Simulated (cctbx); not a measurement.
# Structure factors of PbF₂: free atoms against the crystal

PbF₂ (space group Fm3̄m, No. 225), with a = 5.961 Å. Static structure factors of the conventional cell, from a PBE density from GPAW (a 550 eV cutoff and 6 × 6 × 6 k-points), are set against those of free spherical atoms at the same places. The geometry is the one relaxed with PBE.

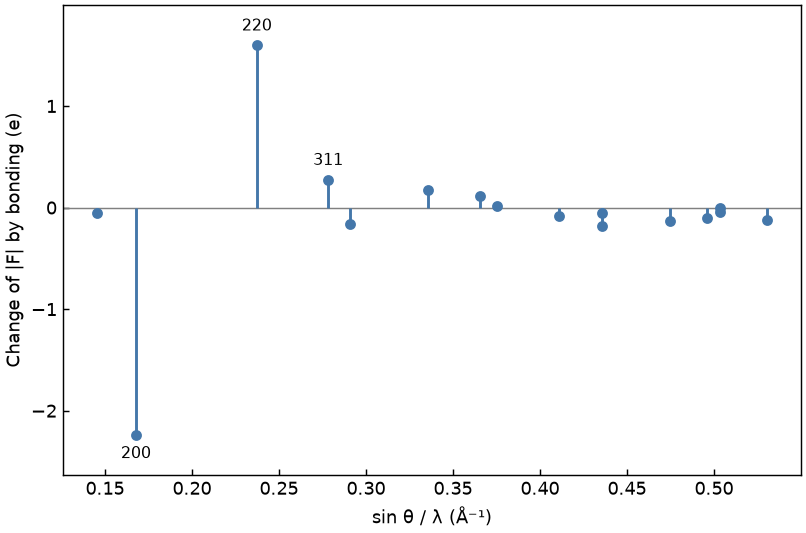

Among the reflections shown the largest change is on 200: |F| goes from 230.81 to 228.57 e, a change of −1.0 %. Past 0.34 Å⁻¹ no reflection shown changes by more than 0.18 e. Bonding rearranges the outer electrons, which are spread out and therefore scatter to small angles alone.

Values given without a source come from calculations.

Wall times in the study that this comes from, which may hold more runs than are used here (PbF2), on shared hosts:

| program | run | level | atoms | k-mesh | cutoff | hardware | wall time |
| --- | --- | --- | --- | --- | --- | --- | --- |
| GPAW | SCF and density | PBE | 3 | 6×6×6 | 550 eV | 4 MPI ranks of Arm Neoverse V2 | 6.3 s |
| cctbx | structure factors | – | – | – | – | 1 thread of Arm Neoverse V2 | 0.3 s |

Each time is that of one step. Some steps read the files of earlier runs, which need not all be listed here.
